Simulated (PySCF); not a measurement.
## Run report: C2H9NSi2, core-level calculation

The run: core-level calculation of C2H9NSi2, SMILES [SiH3]C[C]N[SiH3]. Method and program: delta-SCF UKS SCAN, pcX-2 on the ionised atom, pcseg-1 elsewhere, spin-free X2C (PySCF 2.14.0).

Figures and captions count atoms from 1; the log counts them from 0 in places.

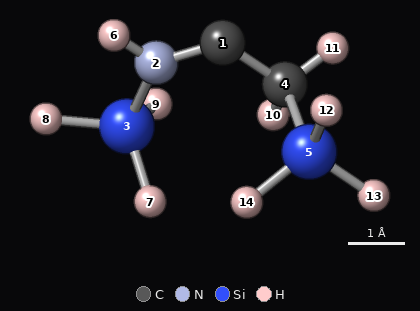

**Figure 1.** The input geometry (ball-and-stick view, seen at a tilt; atoms are numbered from 1 in the order of the input).

Key numbers

- outcome: converged
- hardware: 1 CPU thread, shared host
- wall time: 51 s
- peak memory: 0.46 GiB

Input
```
{"job": {"kind": "xps", "holes": 3}, "charge": 0, "multiplicity": 1}
C      0.199764    -0.342139     1.309554
N      1.287521    -0.555973     0.574241
Si     1.538011    -0.944889    -1.134312
C     -1.054826    -0.355988     0.555417
Si    -1.459903     1.512454     0.420108
H      2.145223    -0.480453     1.110806
H      1.013339     0.129732    -1.975299
H      2.993547    -1.031796    -1.229210
H      0.911448    -2.228262    -1.447184
H     -1.015306    -0.818793    -0.440983
H     -1.848687    -0.816770     1.142223
H     -1.542521     2.099406     1.754291
H     -2.744314     1.642410    -0.276670
H     -0.423297     2.191061    -0.362981
```

The first line tells a small driver script what to run in PySCF; the rest is the geometry in Å.

Command:
```bash
OMP_NUM_THREADS=1 python <driver script> task.json out
```

The program's output
```
ground state, core basis on atom 0 (C), 154 functions
  cycle   1  E = -716.28737232  |g| = 4.42e-01
  cycle   2  E = -716.21432842  |g| = 6.46e-01
  cycle   3  E = -716.33826170  |g| = 1.03e-01
  cycle   4  E = -716.34082121  |g| = 5.22e-02
  cycle   5  E = -716.34143684  |g| = 1.41e-02
  cycle   6  E = -716.34147546  |g| = 7.11e-03
  cycle   7  E = -716.34148836  |g| = 8.83e-04
  cycle   8  E = -716.34148857  |g| = 2.94e-04
  E(ground) = -716.41250703 Eh
hole in C 1s of atom 0
  cycle   1  E = -705.08151260  |g| = 1.49e+00
  cycle   2  E = -702.69181178  |g| = 2.36e+00
  cycle   3  E = -705.44151167  |g| = 5.80e-01
  cycle   4  E = -705.53634091  |g| = 4.91e-01
  cycle   5  E = -705.62990794  |g| = 2.54e-01
  cycle   6  E = -705.66101633  |g| = 4.31e-02
  cycle   7  E = -705.66212425  |g| = 1.87e-02
  cycle   8  E = -705.66239036  |g| = 9.69e-03
  cycle   9  E = -705.66250926  |g| = 4.76e-03
  cycle  10  E = -705.66256465  |g| = 2.50e-03
  cycle  11  E = -705.66257929  |g| = 9.21e-04
  cycle  12  E = -705.66258025  |g| = 2.97e-04
  E(ion) = -705.73198264 Eh   <S^2> = 0.8327   hole on atom = 1.000   binding energy = 290.632 eV
ground state, core basis on atom 1 (N), 154 functions
  cycle   1  E = -716.35346921  |g| = 7.43e-02
  cycle   2  E = -716.35337885  |g| = 2.78e-02
  cycle   3  E = -716.35324204  |g| = 3.61e-02
  cycle   4  E = -716.35358960  |g| = 5.49e-03
  cycle   5  E = -716.35359649  |g| = 1.56e-03
  cycle   6  E = -716.35359859  |g| = 1.78e-04
  E(ground) = -716.42245926 Eh
hole in N 1s of atom 1
  cycle   1  E = -700.73660187  |g| = 1.87e+00
  cycle   2  E = -699.73966059  |g| = 2.25e+00
  cycle   3  E = -701.34525141  |g| = 4.76e-01
  cycle   4  E = -701.38219412  |g| = 3.48e-01
  cycle   5  E = -701.45271188  |g| = 7.21e-02
  cycle   6  E = -701.45510935  |g| = 1.46e-02
  cycle   7  E = -701.45519968  |g| = 7.30e-03
  cycle   8  E = -701.45523394  |g| = 2.06e-03
  cycle   9  E = -701.45523872  |g| = 1.19e-03
  cycle  10  E = -701.45524461  |g| = 1.19e-03
  cycle  11  E = -701.45524105  |g| = 1.07e-03
  cycle  12  E = -701.45522938  |g| = 3.87e-04
  E(ion) = -701.52192773 Eh   <S^2> = 0.7671   hole on atom = 1.000   binding energy = 405.464 eV
ground state, core basis on atom 3 (C), 154 functions
  cycle   1  E = -716.34001222  |g| = 5.84e-02
  cycle   2  E = -716.33995125  |g| = 2.55e-02
  cycle   3  E = -716.33990679  |g| = 2.89e-02
  cycle   4  E = -716.34009709  |g| = 5.42e-03
  cycle   5  E = -716.34010452  |g| = 8.78e-04
  cycle   6  E = -716.34010415  |g| = 1.50e-04
  E(ground) = -716.41137523 Eh
hole in C 1s of atom 3
  cycle   1  E = -705.09905284  |g| = 1.51e+00
  cycle   2  E = -704.18218402  |g| = 1.95e+00
  cycle   3  E = -705.58421264  |g| = 4.47e-01
  cycle   4  E = -705.59342191  |g| = 4.18e-01
  cycle   5  E = -705.67666752  |g| = 7.10e-02
  cycle   6  E = -705.67869963  |g| = 1.84e-02
  cycle   7  E = -705.67886230  |g| = 9.22e-03
  cycle   8  E = -705.67891608  |g| = 1.98e-03
  cycle   9  E = -705.67892182  |g| = 1.10e-03
  cycle  10  E = -705.67892608  |g| = 6.98e-04
  cycle  11  E = -705.67892748  |g| = 4.92e-04
  E(ion) = -705.74797392 Eh   <S^2> = 0.7692   hole on atom = 1.000   binding energy = 290.166 eV
```

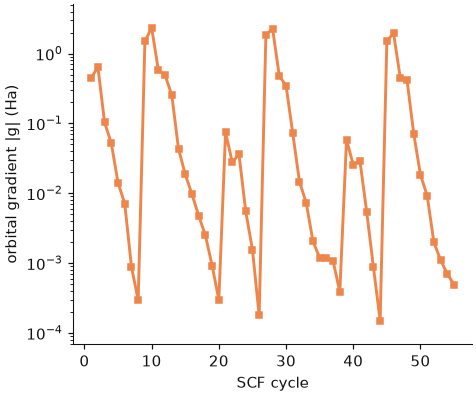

**Figure 2.** Convergence of the self-consistent field: orbital gradient |g| against the SCF cycle. All cycles printed in the log are drawn one after another.

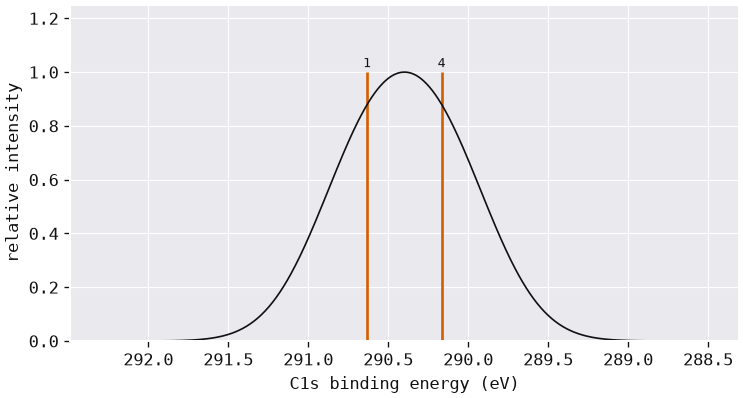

**Figure 3.** C1s binding energies by ΔSCF of the atoms computed, labelled by atom number, with a Gaussian envelope of 0.8 eV full width. They run from 290.17 eV (atom 4) to 290.63 eV (atom 1).

Hardware: one thread of Arm Neoverse N1. The machine was shared with other jobs.
